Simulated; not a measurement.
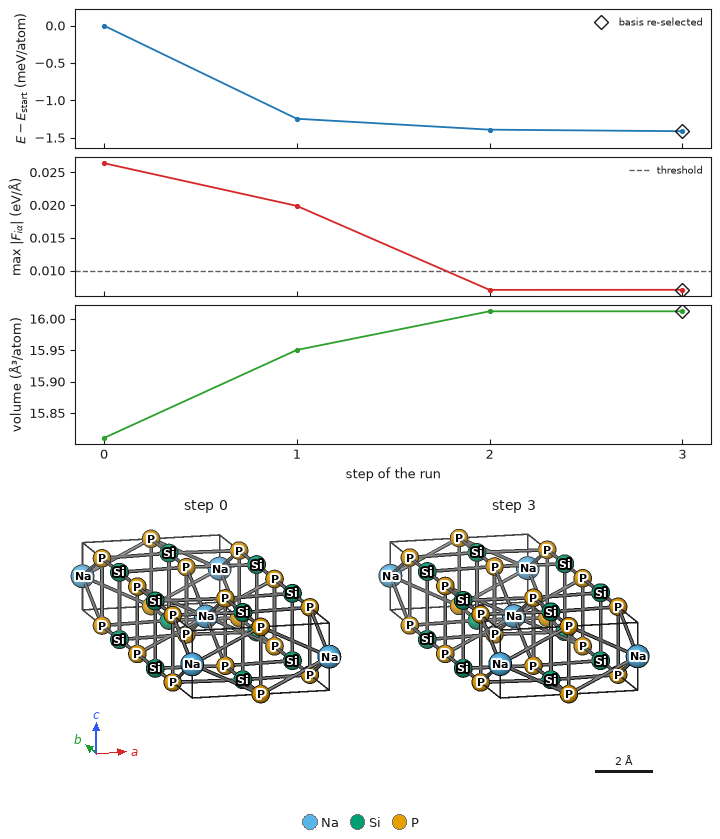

First and last geometry of a relaxation of crystalline NaSi$_{2}$P$_{3}$ (built on the SrCu2O3-65 type type), with the history of the run. The picture is a ball-and-stick view of the conventional cell (2 times the calculation's cell), seen slightly off an axis. Lengths and directions refer to the drawn axes.

Level of theory: DFT, r2SCAN+rVV10, plane waves, PAW. Set-up: plane-wave cutoff 500 eV; k-point mesh 6 × 6 × 10; occupations fermi dirac; smearing width 0.03 eV; no spin polarisation; cell and atoms relaxed; force threshold 0.01 eV/Å; at most 120 steps.

Q: Did the run converge, and what did it change?

A: It converged. The largest moves relative to the cell, 0.005 Å, are those of Si atoms. By element the largest moves are Si 0.005 Å, P 0.001 Å. Na stays in place. Cell: a 5.056 → 5.067 Å (+0.2 %), b 15.295 → 15.320 Å (+0.2 %), c 2.454 → 2.476 Å (+0.9 %). Volume +1.3 %. Near-neighbour distances that change, for instance: P–P 2.454 → 2.476 Å, Si–Si 2.454 → 2.476 Å, Na–Na 2.454 → 2.476 Å, Na–P 2.810 → 2.819 Å. The space group stays Cmmm (No. 65). The energy falls by 1.4 meV per atom in 2 accepted moves (3 points after the start). Largest force component: 0.026 eV/Å at the start, 0.0071 eV/Å at the end. Pressure: 1.30 GPa at the start and 0.01 GPa at the end. At 1 point the geometry stayed and the basis and grid were re-selected for the new cell (energy shift of less than 0.05 meV per atom at most each time).

| step | E − E(0), meV/atom | largest force component, eV/Å | pressure, GPa | volume, Å³/atom | note |
| --- | --- | --- | --- | --- | --- |
| 0 | 0.00 | 0.0264 | 1.30 | 15.810 |  |
| 1 | -1.25 | 0.0199 | 0.38 | 15.950 |  |
| 2 | -1.39 | 0.0071 | 0.01 | 16.012 |  |
| 3 | -1.41 | 0.0071 | 0.01 | 16.012 | same geometry, new basis |

The r2SCAN+rVV10 relaxation behind this (6 atoms in its input) took 55 s of wall time on 2 threads of Arm Neoverse V2, with a peak memory of 1.1 GiB. The command was `dft run input.yaml --threads 2 --pin off --max-ram 2211MiB --backend cpu --events-out ev --progress --plain --runs-dir out`. The host was shared, so the time is rough. The program was a development build.
